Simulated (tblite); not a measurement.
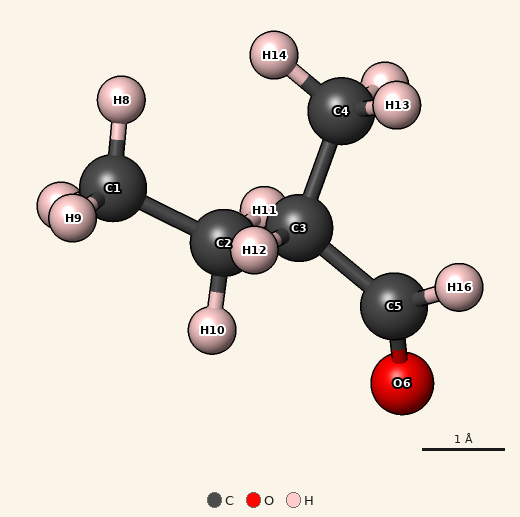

**Figure 1.** The starting structure (ball-and-stick view, seen at a tilt; atoms are numbered from 1 in the order of the input).

# Molecular dynamics of C5H10O (part 1 of 2)

The run: molecular dynamics of C5H10O. Method and program: GFN2-xTB Langevin dynamics, gas phase (tblite 0.8.0).

Input file:
```
{"job": {"dt": 1.5, "steps": 5000, "equilibration": 400, "friction": 0.005, "h_mass": 4.0, "temperature": 600, "xc": "GFN2-xTB", "basis": "xTB", "kind": "md"}, "charge": 0, "multiplicity": 1}
C      1.937014    -0.231724    -0.372176
C      0.654464     0.570346    -0.548988
C     -0.444083     0.176711     0.442204
C     -1.044556    -1.201450     0.163286
C     -1.537240     1.214377     0.477759
O     -1.485089     2.311510    -0.000593
H      2.702580     0.134031    -1.052077
H      1.775014    -1.285857    -0.583705
H      2.311571    -0.137628     0.645180
H      0.868989     1.631898    -0.411087
H      0.276523     0.442721    -1.565279
H     -0.021265     0.169791     1.456942
H     -1.842199    -1.422990     0.869326
H     -0.285624    -1.973060     0.255309
H     -1.453699    -1.237374    -0.843962
H     -2.442793     0.874475     1.022217
```

The first line tells a small driver script what to run in tblite; the rest is the geometry in Å.

Run as:
```bash
OMP_NUM_THREADS=1 python <driver script> task.json out
```

Log:
```
t/fs     T/K   E - E0/eV
     0.0    803.6    -0.0000
   337.5    616.8     0.7359
   675.0    575.9     1.7186
  1012.5    750.1     1.4909
  1350.0    942.9     1.1039
  1687.5    617.8     1.2281
  2025.0    637.5     0.9531
  2362.5    798.4     1.6762
  2700.0    616.1     1.0726
  3037.5    535.4     0.9649
  3375.0    357.7     0.9022
  3712.5    555.9     0.9309
  4050.0    275.0     1.0729
  4387.5    460.8     0.8873
  4725.0    540.1     1.2976
  5062.5    587.3     0.9738
  5400.0    974.1     1.1113
  5737.5    584.8     1.0678
  6075.0    441.2     1.1547
  6412.5    503.5     1.0583
  6750.0    498.6     1.3177
  7087.5    526.2     0.7538
  7425.0    499.2     1.2643
  7762.5    791.0     1.0248
  8100.0    817.3     1.2754
```

Trajectory as extended XYZ (Å, eV, eV/Å), 25 frames, from step=0 to step=5400:
```
16
Properties=species:S:1:pos:R:3:forces:R:3 step=0 time_fs=0.0 energy=-540.14988 temperature=803.6
C     1.9370   -0.2317   -0.3722    0.0010  -0.0010   0.0020
C     0.6545    0.5703   -0.5490    0.0000   0.0000   0.0000
C    -0.4441    0.1767    0.4422    0.0000   0.0000   0.0010
C    -1.0446   -1.2014    0.1633    0.0010   0.0030  -0.0010
C    -1.5372    1.2144    0.4778    0.0000   0.0000   0.0000
O    -1.4851    2.3115   -0.0006   -0.0010  -0.0030  -0.0020
H     2.7026    0.1340   -1.0521   -0.0020   0.0000   0.0000
H     1.7750   -1.2859   -0.5837   -0.0010   0.0010   0.0020
H     2.3116   -0.1376    0.6452    0.0010   0.0020   0.0000
H     0.8690    1.6319   -0.4111    0.0020   0.0020  -0.0010
H     0.2765    0.4427   -1.5653    0.0000  -0.0010  -0.0020
H    -0.0213    0.1698    1.4569   -0.0020  -0.0030   0.0020
H    -1.8422   -1.4230    0.8693   -0.0010   0.0000  -0.0010
H    -0.2856   -1.9731    0.2553    0.0000   0.0000  -0.0010
H    -1.4537   -1.2374   -0.8440   -0.0020  -0.0010  -0.0010
H    -2.4428    0.8745    1.0222    0.0020   0.0010   0.0030
16
Properties=species:S:1:pos:R:3:forces:R:3 step=225 time_fs=337.5 energy=-539.41399 temperature=616.8
C     1.8337    0.2182   -1.1597    1.1970   0.2310   1.1550
C     0.3652    0.2656   -1.4874   -1.5440  -0.4180  -1.1140
C    -0.4727    0.1442   -0.2106    0.4250  -0.5880   1.7600
C    -1.0514   -1.2887    0.0577   -0.0630   0.5960  -0.6020
C    -1.6989    0.9667   -0.0886   -1.1460  -0.5920  -1.2100
O    -2.1873    1.4598   -1.0687   -0.4080   0.9220  -0.0220
H     2.4891    0.0212   -1.9971   -0.1900  -0.2910  -0.3880
H     2.0871   -0.5785   -0.3586   -0.4360   1.4510  -1.1310
H     2.1528    1.2674   -0.8453   -0.3560  -1.4540   0.2150
H     0.1312    1.2217   -2.0026    0.0680  -0.4040   0.3610
H    -0.0264   -0.5338   -2.2047    0.9380   0.7630   0.7510
H     0.1990    0.4276    0.6138   -0.1560  -0.2090   0.1510
H    -2.0360   -1.3074    0.5437    0.6490   0.2230   0.5220
H    -0.3147   -1.9054    0.5337    0.0320  -0.2640   0.3700
H    -1.2952   -1.7073   -0.8975    0.1570  -0.3990  -0.7170
H    -2.3528    0.8073    0.8187    0.8320   0.4340  -0.1000
16
Properties=species:S:1:pos:R:3:forces:R:3 step=450 time_fs=675.0 energy=-538.43132 temperature=575.9
C     2.0908    1.5255   -2.7640    0.2750   2.4830   1.7120
C     1.5368    0.2300   -2.1271    0.2430   0.9020  -1.8590
C     0.6985    0.3079   -0.8869   -0.3950   1.1120  -0.3950
C    -0.0236   -1.0674   -0.5991    2.2240   1.1210   2.3000
C    -0.4307    1.3479   -1.2718    0.0390   0.1410  -3.3120
O    -0.7576    1.3716   -2.4945    0.3420   0.2530   4.7790
H     2.4474    1.3503   -3.7453   -0.2700  -0.2640  -1.0270
H     2.9908    1.9422   -2.2756   -0.0410  -0.6560   0.4650
H     1.4589    2.5028   -2.7307    0.2640  -2.1200  -0.3560
H     0.9838   -0.1919   -2.9355   -0.8470  -0.5150  -0.5290
H     2.3464   -0.4319   -1.9838    1.1370  -0.6950   0.4110
H     1.5155    0.6354   -0.1322   -2.1570  -0.3460  -0.2550
H    -1.0550   -0.9669   -0.4619   -1.4530   0.5850   0.4100
H     0.4720   -1.2864    0.3692   -0.7920  -0.5100  -0.1670
H     0.0648   -1.9540   -1.1755    0.8380  -0.0560  -1.2400
H    -0.8553    2.1427   -0.5280    0.5930  -1.4340  -0.9360
16
Properties=species:S:1:pos:R:3:forces:R:3 step=675 time_fs=1012.5 energy=-538.65901 temperature=750.1
C     2.3766    2.4695   -2.9357   -0.4850  -2.1160  -0.5060
C     1.7607    1.1010   -3.1609    2.1760  -4.2390  -1.7530
C     0.5030    0.8072   -2.4669   -1.2560  -1.1280   1.0990
C     0.2340   -0.7015   -2.4078   -1.1010  -1.9160  -1.9400
C    -0.6606    1.5597   -2.9758   -0.8610   0.8910   1.0680
O    -0.6697    2.7378   -3.2442   -0.2130  -0.7660  -0.2940
H     2.8028    2.6985   -3.8799    0.5210   0.9140  -0.4630
H     3.1306    2.3188   -2.1928    0.1800   0.7690   0.5800
H     1.4934    3.0192   -2.7166    0.2100   1.2440   0.4180
H     1.6922    0.7563   -4.2352   -0.2940   1.1110   0.4860
H     2.3285    0.1224   -2.8078    0.5540   2.2680  -0.2480
H     0.7145    1.1104   -1.4441   -0.4540   0.3080   0.5300
H    -0.1664   -1.1351   -3.4655    0.5400   1.1410   2.3600
H    -0.3283   -1.1808   -1.5836   -0.7410   1.2030  -0.5310
H     1.1229   -1.2711   -2.2576    1.2690  -0.0360  -0.2440
H    -1.5928    0.9570   -2.8436   -0.0440   0.3520  -0.5630
16
Properties=species:S:1:pos:R:3:forces:R:3 step=900 time_fs=1350.0 energy=-539.04594 temperature=942.9
C     2.5794    2.3227   -2.1603    2.5370   3.0340  -0.9960
C     2.1922    0.9899   -2.6766   -0.4780  -2.3330  -0.8290
C     0.6494    0.9311   -2.7454   -0.1660   0.8000   0.3420
C     0.1105   -0.4388   -3.1432   -0.2250  -0.1670  -0.7470
C     0.1289    1.9274   -3.7689   -1.0570  -0.4150  -0.4000
O    -0.7151    2.7674   -3.5821    0.6390  -0.1760   0.2720
H     3.6132    2.6483   -1.7308   -1.3720  -1.7830  -0.2700
H     1.9021    2.9620   -1.5987   -0.4790  -0.8250   0.0890
H     2.6758    2.7813   -3.1366   -0.1480   1.3890  -0.2560
H     2.5790    0.7369   -3.7935   -0.4670   0.6710   2.4920
H     2.5007    0.1796   -2.0132    0.1710  -0.1840  -0.1320
H     0.2198    1.2349   -1.7614    0.3040  -0.2360  -0.4640
H     0.6602   -0.7724   -4.0783   -1.1690   0.2970   0.8930
H    -1.0101   -0.3929   -3.2071    1.0950  -0.0370  -0.6000
H     0.2864   -1.1822   -2.3812    0.3850  -0.1010   0.2820
H     0.3919    1.6849   -4.8289    0.4310   0.0670   0.3240
16
Properties=species:S:1:pos:R:3:forces:R:3 step=1125 time_fs=1687.5 energy=-538.92182 temperature=617.8
C     2.2070    2.1852   -2.1555   -5.1710  -1.4500   0.7170
C     1.5604    0.7128   -1.7926    0.1230   1.4800   0.7820
C     0.2238    0.4511   -2.5218   -0.4180   2.4460   1.6380
C    -0.7347   -0.6580   -2.0785    0.2960  -1.5690   1.1540
C     0.4185    0.5482   -3.9609   -0.7860  -2.1330  -1.1270
O    -0.4801    0.5500   -4.7621   -0.1500   0.6650  -0.3470
H     3.2167    2.2127   -2.1337    2.7820  -0.2040  -0.2380
H     1.8129    2.6732   -1.2624    0.3000   1.0240  -0.5170
H     1.7494    2.6301   -3.0845    0.6430  -0.5940   1.0200
H     2.3750    0.0236   -1.9187   -0.1640  -0.7680  -0.3300
H     1.2971    0.7435   -0.6905    0.5250  -0.1510  -1.0620
H    -0.3985    1.3652   -2.2862    0.5500  -0.2880  -0.0080
H    -0.4951   -1.0409   -1.0245   -0.0730   0.5580  -1.4600
H    -0.7214   -1.5123   -2.7648    0.3790   0.0580   0.1960
H    -1.7869   -0.3785   -2.0483    0.2280   0.4750  -0.0640
H     1.4067    0.2407   -4.2798    0.9370   0.4500  -0.3520
16
Properties=species:S:1:pos:R:3:forces:R:3 step=1350 time_fs=2025.0 energy=-539.19680 temperature=637.5
C     2.4630    1.5911   -3.4640   -2.0380  -1.8460  -1.7510
C     1.3578    0.7435   -2.6612    1.6680   1.1160   1.3100
C    -0.1396    0.8676   -2.8463   -0.6550   1.1750  -0.0050
C    -1.0670    0.2794   -1.7166   -0.4890   0.9790  -0.3580
C    -0.5473    0.3423   -4.2209   -3.2800   1.2310   0.9760
O    -1.7250    0.1475   -4.5195    2.0250  -0.2340   0.3860
H     3.2304    1.7995   -2.7739    0.6770   0.6690   0.3680
H     2.0855    2.4452   -4.0637    0.1600  -0.3460   0.9630
H     2.8732    0.8822   -4.2431   -0.2140   0.7570   0.7300
H     1.6241   -0.2599   -2.7994    0.3500  -1.6760  -0.4460
H     1.6541    0.9048   -1.5955   -0.7260   0.2220  -0.4240
H    -0.3087    2.0088   -2.8680   -0.2600  -1.3630  -0.2290
H    -1.3755    1.0725   -0.9939    0.7750  -0.7030  -0.3010
H    -0.6926   -0.6092   -1.2365    0.6280   0.1190   0.2670
H    -2.0345   -0.0538   -2.1129    0.2940   0.2270  -0.5580
H     0.1952    0.4403   -4.9661    1.0840  -0.3280  -0.9280
16
Properties=species:S:1:pos:R:3:forces:R:3 step=1575 time_fs=2362.5 energy=-538.47371 temperature=798.4
C     2.2799    0.6245   -4.4621    2.4680   0.6760   2.2490
C     1.4120    0.7403   -3.2173    1.5970  -1.8100   0.0740
C     0.1948    1.4167   -3.5209   -5.9620   3.7440   1.1210
C    -0.6950    1.6935   -2.1558    4.3260  -0.3270  -0.3580
C    -0.8122    0.8950   -4.5386    2.6050  -2.8810  -0.4470
O    -0.4656   -0.1963   -5.0443   -2.3680   2.6920   0.3970
H     3.1151   -0.0399   -4.0585   -0.8620   0.3990  -1.6060
H     2.7404    1.6346   -4.4700   -0.1010  -0.5350  -1.1560
H     1.7546    0.3598   -5.3481    0.1790  -0.4080  -0.3010
H     1.3803   -0.2741   -2.7524   -0.6880   0.8380  -0.1190
H     1.9055    1.4515   -2.5807    0.6320  -0.2490   0.9110
H     0.3529    2.4968   -3.7911    0.4180  -0.7750  -0.3160
H    -0.0254    1.3198   -1.3583   -0.6360  -0.1190  -0.1600
H    -1.6143    1.2872   -2.0871   -2.6460  -1.8770  -0.1820
H    -0.8283    2.7065   -1.9203    0.0670   1.6270  -0.2020
H    -1.7320    1.5317   -4.7637    0.9730  -0.9940   0.0960
16
Properties=species:S:1:pos:R:3:forces:R:3 step=1800 time_fs=2700.0 energy=-539.07726 temperature=616.1
C     1.9441    0.8067   -5.0164   -0.6420  -0.6590  -1.0740
C     1.1061    1.0021   -3.7629   -0.7700  -3.0510   0.4380
C    -0.2611    1.5787   -4.0415   -0.0290   2.6780   0.1840
C    -1.0063    2.0284   -2.6788   -0.1630  -1.7420  -3.9540
C    -1.2511    0.9212   -4.9766    1.4110   0.4290   0.3600
O    -1.1108   -0.0233   -5.6938   -0.1420  -0.2780   0.0800
H     2.8110    0.1136   -4.8654   -0.8520   0.7090  -0.0810
H     2.3126    1.7489   -5.5157   -0.5310  -0.9360   0.7320
H     1.1576    0.3077   -5.6532    1.5080   0.3880  -0.1640
H     0.7967   -0.0778   -3.3516    1.1620   1.7800  -0.5440
H     1.6669    1.5090   -3.0090    0.0050   0.4630   0.6230
H    -0.0742    2.5865   -4.6475   -0.4090  -1.3670   0.9930
H    -1.1822    1.1770   -2.0890    0.2240  -0.9750   0.9430
H    -1.9753    2.2965   -3.0725   -0.1820   1.0130   0.6040
H    -0.3621    2.7223   -2.2805    0.5510   1.6090   1.1950
H    -2.0779    1.6174   -5.0094   -1.1410  -0.0620  -0.3350
16
Properties=species:S:1:pos:R:3:forces:R:3 step=2025 time_fs=3037.5 energy=-539.18495 temperature=535.4
C     1.9129    0.6676   -5.5041   -0.2160   1.4800   0.2560
C     1.2652    0.8258   -4.0672   -0.3790   0.8040  -2.6270
C     0.0220    1.7844   -4.0217    0.5200  -0.6560   0.3400
C    -0.1931    2.0705   -2.4868   -3.1060   0.1560  -2.1210
C    -1.1571    1.0211   -4.7031    1.2590   1.1890   0.5060
O    -2.0376    0.5638   -4.0260    0.2060  -0.0750  -1.3160
H     1.8663   -0.3392   -5.8444   -0.3190  -0.6180  -0.3740
H     3.0253    0.9015   -5.4313   -1.5380   0.0750  -0.3410
H     1.3504    1.3612   -6.2320    1.2850  -1.0660   0.9320
H     0.9973   -0.1218   -3.6748    0.0470  -0.6720   0.5490
H     2.0319    1.3476   -3.5828    0.8260   0.2890   1.5420
H     0.3542    2.6842   -4.5807   -0.6600  -0.3000   0.3180
H     0.6168    2.5093   -2.0252    1.5990   0.8360   0.6510
H    -0.4987    1.1882   -1.9951    0.3120  -1.4010   0.4110
H    -1.1224    2.6686   -2.2950    0.8680   0.2140  -0.5870
H    -1.0000    0.9753   -5.8807   -0.7030  -0.2560   1.8610
16
Properties=species:S:1:pos:R:3:forces:R:3 step=2250 time_fs=3375.0 energy=-539.24765 temperature=357.7
C     1.9829    1.9894   -4.9396    2.2040  -2.0410  -1.9360
C     1.3867    1.2713   -3.7815   -2.1240  -0.6940  -0.5340
C    -0.1840    1.5255   -3.6483    0.9290  -0.7080  -1.0920
C    -0.6345    0.5859   -2.5461   -0.3000  -1.0770  -2.2390
C    -0.8249    1.2134   -4.9943    1.5480   0.5340  -0.2800
O    -1.1616    0.1099   -5.3096   -0.5130   0.2620  -0.3100
H     1.7627    3.0118   -5.1284   -0.3790   0.6650   0.4110
H     1.7178    1.4193   -5.9176    0.7090   0.9100   1.4450
H     3.1106    1.8916   -4.7245   -1.3500   0.3170  -0.9680
H     1.5771    0.1559   -3.8558   -0.1970   1.3070   0.1320
H     1.7977    1.6839   -2.8989    0.5120   0.0760   1.0940
H    -0.2884    2.5795   -3.4809   -0.2640   0.5490   0.5200
H     0.1288    0.6536   -1.8108    0.0030  -0.7300   0.8060
H    -0.8667   -0.4108   -3.0512    1.3010   0.7390   0.8370
H    -1.6049    0.7978   -2.2396   -1.4680   1.0250   1.2050
H    -0.6924    2.0908   -5.7655   -0.6100  -1.1370   0.9100
16
Properties=species:S:1:pos:R:3:forces:R:3 step=2475 time_fs=3712.5 energy=-539.21901 temperature=555.9
C     2.4166    2.8878   -3.8192   -1.6690   1.5810   2.2460
C     1.7513    1.5550   -4.1478   -0.4410  -0.2680   3.0170
C     0.3077    1.3537   -3.5827   -0.1640   0.6230  -0.4920
C     0.1390   -0.0532   -3.0168   -2.3940   0.0280   0.2960
C    -0.7340    1.6635   -4.7149    1.7420  -0.0510   1.3740
O    -1.6570    0.9774   -5.0004   -0.6370  -0.3180  -0.2300
H     2.8314    3.0864   -2.7821   -0.0890  -1.1000  -1.0710
H     1.6379    3.7529   -3.8008    1.0620  -1.3930  -0.8370
H     3.1538    3.0189   -4.5594    0.8520   0.7140  -0.4750
H     1.8734    1.4567   -5.1554   -0.7330  -0.0520  -3.0270
H     2.2739    0.6431   -3.8269    0.4980   0.5210   0.7050
H     0.0740    2.0598   -2.7181    0.4950  -0.4660  -1.1380
H     0.7446   -0.2259   -2.1310    0.3260  -0.0900  -0.3930
H     0.2159   -0.8627   -3.7889    0.0070   0.8470   0.8770
H    -0.9372   -0.0095   -2.6009    1.3040  -0.6900  -0.7340
H    -0.4614    2.5890   -5.2481   -0.1580   0.1130  -0.1180
16
Properties=species:S:1:pos:R:3:forces:R:3 step=2700 time_fs=4050.0 energy=-539.07694 temperature=275.0
C     2.2341    2.8108   -2.9131    0.2460  -1.8360   0.8230
C     1.0535    3.1466   -3.7442   -2.7460   1.2140  -2.9270
C    -0.2189    2.1490   -3.8040    0.3190   1.5250   3.3900
C     0.3117    0.7647   -3.6903   -0.8830  -1.2340  -1.2200
C    -0.9998    2.5658   -5.0007    0.8860   1.6290   1.0260
O    -1.0703    1.9787   -6.0125   -0.4200  -1.9680  -2.1560
H     2.9381    2.0423   -3.4654   -1.3910   1.3690   1.4260
H     1.7928    2.4478   -1.9294    0.9390  -0.2140  -1.0350
H     2.8062    3.6652   -2.6037    0.3130   0.4430  -0.4160
H     0.6141    4.1753   -3.6134    0.5410  -0.7600   0.7430
H     1.2328    3.2037   -4.8465    0.9340  -0.1620   0.5500
H    -0.8330    2.2786   -2.8494    0.4040   0.4880  -1.0010
H     1.1659    0.7242   -3.0629    0.3780  -0.2160   0.5230
H     0.5764    0.4835   -4.6854    0.6070  -0.5080  -0.7930
H    -0.4371    0.0226   -3.3920    0.0600   0.2970   0.2390
H    -1.3141    3.6385   -5.0438   -0.1890  -0.0690   0.8300
```

Time and hardware: the tblite run behind this (16 atoms in its input) took 28 s of wall time on one thread of Intel Xeon at 2.8 GHz, with a peak memory of 0.44 GiB. The host was shared with other jobs, which can slow a run.
